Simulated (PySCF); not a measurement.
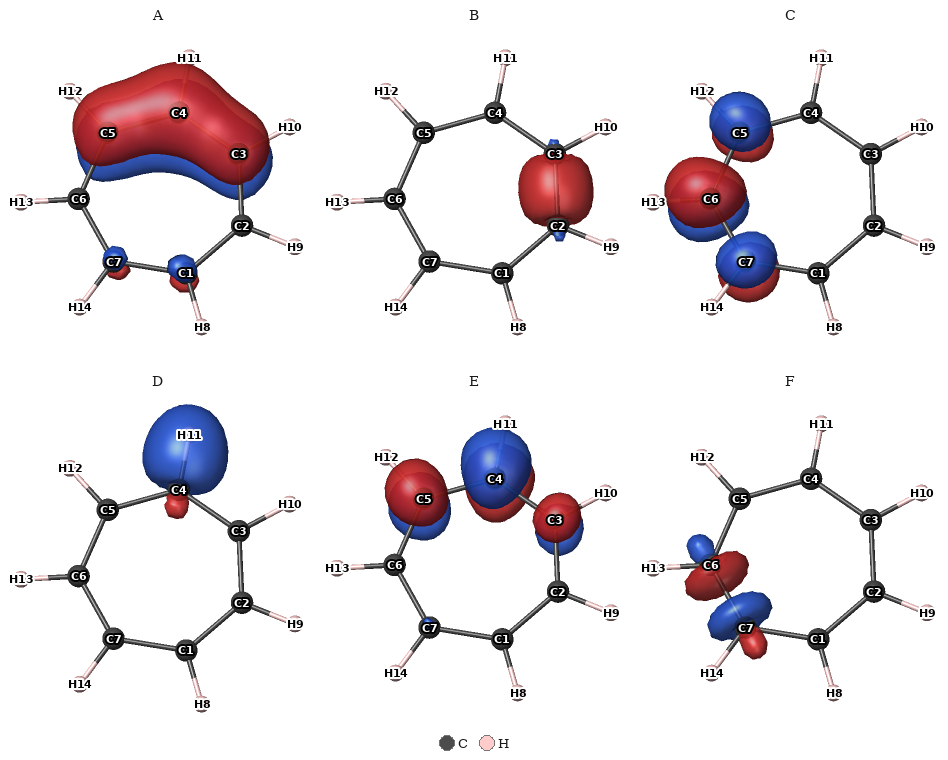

Figure 1: C$_{7}$H$_{7}$, charge +1, SMILES `[cH+]1cccccc1`. Intrinsic bond orbitals (IBO), occupied and valence-virtual; each surface holds about 70 % of the orbital's density. Energies are diagonal elements of the Fock matrix.

Computed with PySCF, CAM-B3LYP/6-311G**, geometry: GFN2-xTB. No frequency check shows the geometry to be a minimum.

Coordinates in Å:

```
C1       1.3572    0.8530    0.0000
C2       0.1792    1.5930    0.0000
C3      -1.1337    1.1333    0.0000
C4      -1.5929   -0.1797    0.0000
C5      -0.8527   -1.3574    0.0000
C6       0.5296   -1.5130    0.0000
C7       1.5131   -0.5292    0.0000
H8       2.2749    1.4299    0.0000
H9       0.3005    2.6701    0.0000
H10     -1.9002    1.8997    0.0000
H11     -2.6700   -0.3012    0.0000
H12     -1.4292   -2.2753    0.0000
H13      0.8878   -2.5360    0.0000
H14      2.5363   -0.8871    0.0000
```

Q: Name the orbitals, with their atomic make-up and energies.

A: By panel:
- A: delocalised π orbital mainly over C4, C5 and C3 (C4 43 %, C5 25 %, C3 23 %; −15.8 eV)
- B: σ bond C2–C3 (C2 50 %, C3 50 %; −24.6 eV)
- C: delocalised π* orbital mainly over C6, C5 and C7 (C6 57 %, C5 19 %, C7 19 %; −2.5 eV)
- D: σ bond C4–H11 (C4 60 %, H11 39 %; −20.7 eV)
- E: π* orbital C4–C5 (C4 55 %, C5 28 %, C3 10 %; −2.9 eV)
- F: σ* orbital C6–C7 (C6 50 %, C7 50 %; 10.9 eV)

Timing: the PySCF run behind this (14 atoms in its input) took 33 s of wall time on one thread of Arm Neoverse V1. The host was shared, so the time is rough.
